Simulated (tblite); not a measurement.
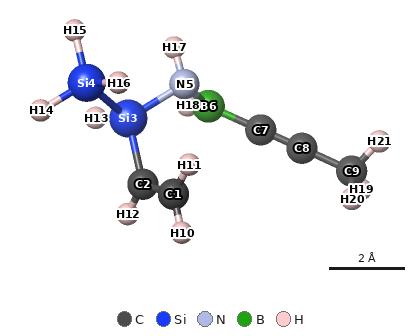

**Figure 1.** The structure as given in the input (ball-and-stick view, seen at a tilt; atoms are numbered from 1 in the order of the input).

Run report: C5H12BNSi2, geometry relaxation (part 1 of 2)

The run: geometry relaxation of C5H12BNSi2, SMILES C=C[Si@@H]([SiH3])NBC#CC. Method and program: GFN2-xTB geometry optimisation, gas phase (tblite 0.8.0).

It belongs to a series of runs on one base structure; here: H on Si replaced by vinyl.

## The input
```
{"job": {"kind": "relax", "xc": "GFN2-xTB", "basis": "xTB"}, "charge": 0, "multiplicity": 1}
C     -1.218800    -1.174100    -1.414900
C     -1.493100     0.135500    -1.306500
Si    -1.643500     0.924700     0.367200
Si    -3.386800     0.034300     1.436400
N     -0.160700     0.661400     1.327500
B      0.970500     1.416200     0.639000
C      2.186000     0.648300     0.098300
C      3.139300     0.040100    -0.320300
C      4.287600    -0.709200    -0.841900
H     -1.132800    -1.619000    -2.393400
H     -1.111900    -1.801600    -0.538200
H     -1.599700     0.740100    -2.184200
H     -1.898900     2.371300     0.206900
H     -4.609400     0.245000     0.663300
H     -3.521200     0.666400     2.768300
H     -3.159600    -1.415300     1.619700
H     -0.304400     1.109400     2.257900
H      0.927500     2.587000     0.520800
H      4.931500    -0.017900    -1.420300
H      3.932700    -1.525400    -1.493200
H      4.856800    -1.125800     0.007200
```

The first line tells a small driver script what to run in tblite; the rest is the geometry in Å.

Run on 1 CPU thread, shared host.

Run as:
```bash
OMP_NUM_THREADS=1 python <driver script> task.json out
```

## What the program printed
```
step      E/eV     max force
  0    -662.14043    1.844
  1    -662.24353    2.480
  2    -662.32029    1.446
  3    -662.35333    1.128
  4    -662.38237    0.396
  5    -662.41069    0.500
  6    -662.42755    0.589
  7    -662.46526    0.555
  8    -662.49180    0.380
  9    -662.50896    0.302
 10    -662.51979    0.312
 11    -662.52920    0.279
 12    -662.53836    0.194
 13    -662.54685    0.182
 14    -662.55406    0.200
 15    -662.56215    0.246
 16    -662.57279    0.247
 17    -662.58486    0.236
 18    -662.59718    0.273
 19    -662.61197    0.327
 20    -662.62968    0.376
 21    -662.65025    0.420
 22    -662.67521    0.459
 23    -662.70348    0.471
 24    -662.73569    0.468
 25    -662.77469    0.476
 26    -662.80205    0.839
 27    -662.80544    0.812
 28    -662.86191    0.404
 29    -662.88312    0.256
 30    -662.90863    0.244
 31    -662.92946    0.251
 32    -662.94390    0.271
 33    -662.95736    0.241
 34    -662.96747    0.235
 35    -662.97777    0.235
 36    -662.98798    0.275
 37    -662.99725    0.259
 38    -663.00799    0.160
 39    -663.01494    0.171
 40    -663.02290    0.180
 41    -663.03024    0.249
 42    -663.03826    0.253
 43    -663.04685    0.260
 44    -663.05618    0.242
 45    -663.06852    0.323
 46    -663.07692    0.275
 47    -663.08905    0.264
 48    -663.10026    0.251
 49    -663.11127    0.246
 50    -663.11956    0.321
 51    -663.12808    0.258
 52    -663.13725    0.202
 53    -663.14483    0.204
 54    -663.14962    0.212
 55    -663.15458    0.136
 56    -663.15903    0.174
 57    -663.16357    0.161
 58    -663.16719    0.184
 59    -663.16991    0.117
 60    -663.17185    0.111
 61    -663.17346    0.084
 62    -663.17531    0.079
 63    -663.17672    0.080
 64    -663.17860    0.112
 65    -663.18040    0.106
 66    -663.18212    0.089
 67    -663.18370    0.088
 68    -663.18565    0.101
 69    -663.18855    0.111
 70    -663.19310    0.146
 71    -663.19948    0.232
 72    -663.20706    0.270
 73    -663.21416    0.209
 74    -663.22017    0.208
 75    -663.22540    0.254
 76    -663.23110    0.206
 77    -663.23550    0.170
 78    -663.23889    0.133
 79    -663.24196    0.126
 80    -663.24677    0.221
 81    -663.25223    0.225
 82    -663.25814    0.200
 83    -663.26261    0.153
 84    -663.26692    0.197
 85    -663.27029    0.160
 86    -663.27489    0.135
 87    -663.27746    0.111
 88    -663.28027    0.094
 89    -663.28188    0.094
 90    -663.28367    0.086
 91    -663.28550    0.094
 92    -663.28732    0.081
 93    -663.28900    0.090
 94    -663.29090    0.110
 95    -663.29304    0.122
 96    -663.29502    0.104
 97    -663.29634    0.074
 98    -663.29713    0.075
 99    -663.29788    0.076
100    -663.29891    0.067
101    -663.30010    0.072
102    -663.30060    0.067
103    -663.30111    0.054
104    -663.30167    0.050
105    -663.30250    0.062
106    -663.30353    0.071
107    -663.30457    0.089
108    -663.30536    0.127
109    -663.30598    0.094
110    -663.30652    0.054
111    -663.30712    0.040
112    -663.30739    0.042
113    -663.30761    0.028
114    -663.30776    0.024
115    -663.30794    0.036
116    -663.30810    0.030
117    -663.30825    0.030
118    -663.30837    0.028
119    -663.30850    0.032
120    -663.30866    0.026
121    -663.30882    0.030
122    -663.30897    0.023
123    -663.30909    0.022
124    -663.30919    0.028
125    -663.30929    0.025
126    -663.30939    0.024
127    -663.30953    0.025
128    -663.30978    0.043
129    -663.31021    0.061
130    -663.31077    0.067
131    -663.31121    0.043
132    -663.31142    0.022
133    -663.31153    0.025
134    -663.31167    0.035
135    -663.31190    0.043
136    -663.31222    0.045
137    -663.31259    0.045
138    -663.31301    0.043
139    -663.31352    0.054
140    -663.31408    0.054
141    -663.31459    0.055
142    -663.31490    0.034
143    -663.31513    0.035
144    -663.31536    0.035
145    -663.31564    0.048
146    -663.31589    0.040
147    -663.31611    0.031
148    -663.31626    0.031
149    -663.31640    0.029
150    -663.31658    0.049
151    -663.31685    0.037
152    -663.31720    0.074
153    -663.31757    0.051
154    -663.31794    0.040
155    -663.31830    0.037
156    -663.31867    0.039
157    -663.31925    0.050
158    -663.31987    0.055
159    -663.32045    0.054
160    -663.32089    0.048
161    -663.32133    0.048
162    -663.32187    0.056
163    -663.32258    0.055
164    -663.32310    0.086
165    -663.32354    0.049
166    -663.32373    0.028
167    -663.32386    0.025
168    -663.32394    0.022
169    -663.32409    0.030
170    -663.32421    0.028
171    -663.32432    0.022
172    -663.32440    0.017
173    -663.32451    0.018
174    -663.32461    0.027
175    -663.32471    0.024
176    -663.32479    0.021
177    -663.32488    0.026
178    -663.32496    0.026
179    -663.32503    0.020
180    -663.32509    0.015
181    -663.32515    0.022
182    -663.32526    0.033
183    -663.32542    0.047
184    -663.32564    0.040
185    -663.32593    0.040
186    -663.32626    0.039
187    -663.32666    0.045
188    -663.32694    0.088
189    -663.32748    0.076
190    -663.32808    0.059
191    -663.32932    0.068
192    -663.33040    0.087
193    -663.33208    0.110
194    -663.33362    0.087
195    -663.33481    0.115
196    -663.33460    0.190
197    -663.33667    0.088
198    -663.33775    0.072
199    -663.34043    0.094
200    -663.34142    0.146
201    -663.34277    0.102
202    -663.34425    0.111
203    -663.34516    0.170
204    -663.34632    0.104
205    -663.34754    0.092
206    -663.34859    0.071
207    -663.34931    0.072
208    -663.34979    0.065
209    -663.35023    0.044
210    -663.35072    0.044
211    -663.35102    0.045
212    -663.35146    0.038
213    -663.35180    0.042
214    -663.35215    0.047
215    -663.35257    0.052
216    -663.35310    0.046
217    -663.35367    0.062
218    -663.35431    0.060
219    -663.35484    0.058
220    -663.35528    0.051
221    -663.35562    0.053
222    -663.35605    0.068
223    -663.35655    0.080
224    -663.35719    0.126
225    -663.35786    0.070
226    -663.35815    0.086
227    -663.35868    0.084
228    -663.35919    0.055
229    -663.36020    0.056
230    -663.36103    0.066
231    -663.36174    0.057
232    -663.36221    0.108
233    -663.36248    0.066
234    -663.36318    0.066
235    -663.36375    0.075
236    -663.36443    0.070
237    -663.36491    0.086
238    -663.36583    0.071
239    -663.36682    0.103
240    -663.36703    0.169
241    -663.36783    0.158
242    -663.36817    0.051
243    -663.36854    0.040
244    -663.36904    0.092
245    -663.36926    0.057
246    -663.36956    0.033
247    -663.36980    0.036
248    -663.37004    0.038
249    -663.37020    0.053
250    -663.37040    0.034
251    -663.37070    0.042
252    -663.37096    0.055
253    -663.37127    0.042
254    -663.37144    0.133
255    -663.37180    0.063
256    -663.37209    0.030
257    -663.37244    0.050
258    -663.37265    0.042
259    -663.37290    0.035
260    -663.37312    0.052
261    -663.37327    0.038
262    -663.37347    0.035
263    -663.37375    0.052
264    -663.37396    0.033
265    -663.37421    0.032
266    -663.37454    0.060
267    -663.37471    0.024
268    -663.37485    0.034
269    -663.37498    0.029
270    -663.37512    0.028
271    -663.37527    0.061
272    -663.37537    0.049
273    -663.37548    0.035
274    -663.37558    0.036
275    -663.37566    0.022
276    -663.37574    0.025
277    -663.37583    0.028
278    -663.37592    0.019
279    -663.37606    0.025
280    -663.37619    0.034
281    -663.37627    0.037
282    -663.37636    0.018
283    -663.37644    0.018
284    -663.37657    0.031
285    -663.37667    0.025
286    -663.37677    0.022
287    -663.37685    0.017
288    -663.37691    0.016
289    -663.37695    0.012
290    -663.37698    0.011
291    -663.37700    0.022
292    -663.37702    0.014
293    -663.37704    0.010
294    -663.37707    0.009
```

## Trajectory as extended XYZ (Å, eV, eV/Å), 11 of the 295 frames kept, from step=0 to step=294
```
21
Properties=species:S:1:pos:R:3:forces:R:3 step=0 energy=-662.14043
C    -1.2188   -1.1741   -1.4149   -0.3570   1.0910  -0.1260
C    -1.4931    0.1355   -1.3065    0.6080  -1.2540   0.0710
Si   -1.6435    0.9247    0.3672    1.0650   0.4700   0.5930
Si   -3.3868    0.0343    1.4364   -0.4100  -0.5940   0.8030
N    -0.1607    0.6614    1.3275    0.2720   1.7670  -0.4530
B     0.9705    1.4162    0.6390    0.0140  -1.2240   0.3810
C     2.1860    0.6483    0.0983   -1.0520   0.4740   0.3230
C     3.1393    0.0401   -0.3203    0.6200  -0.5460  -0.3470
C     4.2876   -0.7092   -0.8419   -0.2410   0.4360   0.1520
H    -1.1328   -1.6190   -2.3934    0.0700  -0.2780   0.0830
H    -1.1119   -1.8016   -0.5382    0.0450   0.1090  -0.2990
H    -1.5997    0.7401   -2.1842   -0.0340   0.0550  -0.3660
H    -1.8989    2.3713    0.2069    0.0410   0.1540  -0.2530
H    -4.6094    0.2450    0.6633   -0.0680  -0.0680   0.1200
H    -3.5212    0.6664    2.7683   -0.2040  -0.2180  -0.1670
H    -3.1596   -1.4153    1.6197   -0.2870   0.2230   0.0730
H    -0.3044    1.1094    2.2579    0.1230  -0.5690  -0.8900
H     0.9275    2.5870    0.5208    0.0690  -0.0520   0.1680
H     4.9315   -0.0179   -1.4203   -0.2490  -0.4450   0.2670
H     3.9327   -1.5254   -1.4932    0.1840   0.3360   0.2940
H     4.8568   -1.1258    0.0072   -0.2080   0.1330  -0.4280
21
Properties=species:S:1:pos:R:3:forces:R:3 step=29 energy=-662.88312
C    -1.1252   -1.2221   -1.5268   -0.0820  -0.0840   0.0920
C    -1.4217    0.0584   -1.3833    0.1160   0.0160  -0.0600
Si   -1.7217    0.9441    0.2524   -0.1110  -0.0300  -0.0170
Si   -3.3579   -0.0201    1.5679   -0.0560  -0.0490   0.0000
N    -0.2262    1.2047    1.1150    0.0250   0.1480  -0.0030
B     1.1282    1.4784    0.8106    0.1310  -0.1910   0.1100
C     2.0213    0.6720   -0.1096    0.0320  -0.0100   0.0700
C     2.9575    0.0099   -0.4979    0.1400  -0.0150   0.0020
C     4.1554   -0.7195   -0.8821    0.0320   0.0220  -0.0300
H    -0.9092   -1.7082   -2.4669   -0.0810   0.1540  -0.0790
H    -1.1047   -1.8793   -0.6752    0.1190  -0.0670   0.1340
H    -1.4891    0.6890   -2.2589    0.1130  -0.0470  -0.1730
H    -2.2222    2.2817   -0.1572    0.0770   0.0790  -0.0230
H    -4.6546    0.1429    0.9011    0.0100  -0.0350  -0.0400
H    -3.5858    0.5759    2.8911    0.1240   0.0080   0.0140
H    -3.1928   -1.4563    1.7920    0.0080  -0.0540   0.0400
H    -0.4246    1.5689    2.0347   -0.1770   0.1380   0.0810
H     1.6774    2.2794    1.5004   -0.0140  -0.1530  -0.1360
H     4.8484   -0.0580   -1.4013   -0.0550   0.1190  -0.0720
H     3.9715   -1.5820   -1.5240   -0.2380   0.0680   0.0400
H     4.6670   -1.0680    0.0176   -0.1120  -0.0180   0.0490
21
Properties=species:S:1:pos:R:3:forces:R:3 step=59 energy=-663.16991
C    -0.9949   -1.2582   -1.4700   -0.0170  -0.0040  -0.0340
C    -1.1686    0.0531   -1.4612    0.0570   0.0300   0.0370
Si   -1.6673    1.0546    0.0574    0.0390  -0.0380   0.0520
Si   -3.1153   -0.0641    1.4788   -0.0250  -0.0050   0.0250
N    -0.3245    1.6030    1.0462   -0.0510   0.0210  -0.0120
B     1.0326    1.3128    1.2519   -0.0080   0.0210  -0.0840
C     1.8944    0.4583    0.3512    0.0150  -0.0080   0.0260
C     2.7899   -0.0898   -0.2459   -0.0490   0.0430  -0.0140
C     3.8609   -0.7086   -0.9958    0.0070  -0.0050  -0.0850
H    -0.7645   -1.7967   -2.3772    0.0570  -0.0580   0.0350
H    -1.0795   -1.8541   -0.5740   -0.0030   0.0130  -0.0390
H    -1.0700    0.5865   -2.4000    0.0270  -0.0070   0.0280
H    -2.2521    2.3049   -0.4809    0.0240   0.0420   0.0010
H    -4.4943   -0.0214    0.9907   -0.0600   0.0060  -0.0530
H    -3.1674    0.5742    2.8032    0.0220  -0.0390   0.0050
H    -2.8374   -1.4840    1.7216    0.0480   0.0200   0.0070
H    -0.6666    2.2745    1.7199   -0.0290   0.0060   0.0390
H     1.5677    1.8253    2.1704    0.0240   0.0000   0.0100
H     4.3938    0.0556   -1.5596    0.0210   0.0880  -0.0310
H     3.4827   -1.4454   -1.7014   -0.0890  -0.0760  -0.0030
H     4.5714   -1.1889   -0.3259   -0.0090  -0.0520   0.0880
21
Properties=species:S:1:pos:R:3:forces:R:3 step=88 energy=-663.28027
C    -0.7289   -1.2478   -1.3163   -0.0370  -0.0820  -0.0150
C    -0.7118    0.0734   -1.2567    0.0250   0.0110  -0.0900
Si   -1.5834    1.0971    0.0636    0.0150  -0.0600  -0.0140
Si   -3.0261   -0.1529    1.3654   -0.0380   0.0160  -0.0140
N    -0.3865    1.7514    1.1622    0.0110  -0.0180   0.0300
B     0.9892    1.5268    1.3126    0.0410   0.0130   0.0280
C     1.7777    0.6620    0.3558    0.0070   0.0150   0.0270
C     2.5160   -0.0042   -0.3279   -0.0190   0.0850   0.0300
C     3.4077   -0.7930   -1.1491   -0.0150   0.0330   0.0150
H    -0.2415   -1.8019   -2.1066    0.0190   0.0160   0.0470
H    -1.2329   -1.8505   -0.5737    0.0110   0.0500  -0.0740
H    -0.1767    0.6102   -2.0319   -0.0170  -0.0050   0.0240
H    -2.1668    2.2716   -0.6282    0.0030  -0.0030   0.0260
H    -4.3881   -0.2148    0.8218    0.0340   0.0090   0.0200
H    -3.1358    0.4245    2.7125   -0.0570  -0.0350   0.0170
H    -2.5998   -1.5422    1.5616   -0.0290  -0.0150   0.0400
H    -0.7980    2.3265    1.8837    0.0180   0.0570  -0.0260
H     1.5524    2.0245    2.2216    0.0020   0.0120  -0.0230
H     3.9913   -0.1347   -1.7937    0.0090  -0.0090   0.0020
H     2.8443   -1.4862   -1.7732    0.0020  -0.0340   0.0170
H     4.0887   -1.3485   -0.5038    0.0160  -0.0550  -0.0650
```

The GFN2-xTB geometry optimisation behind this (21 atoms in its input) took 5.5 s of wall time on one thread of Arm Neoverse N1, with a peak memory of 0.18 GiB. The machine was shared, so the time is rough.
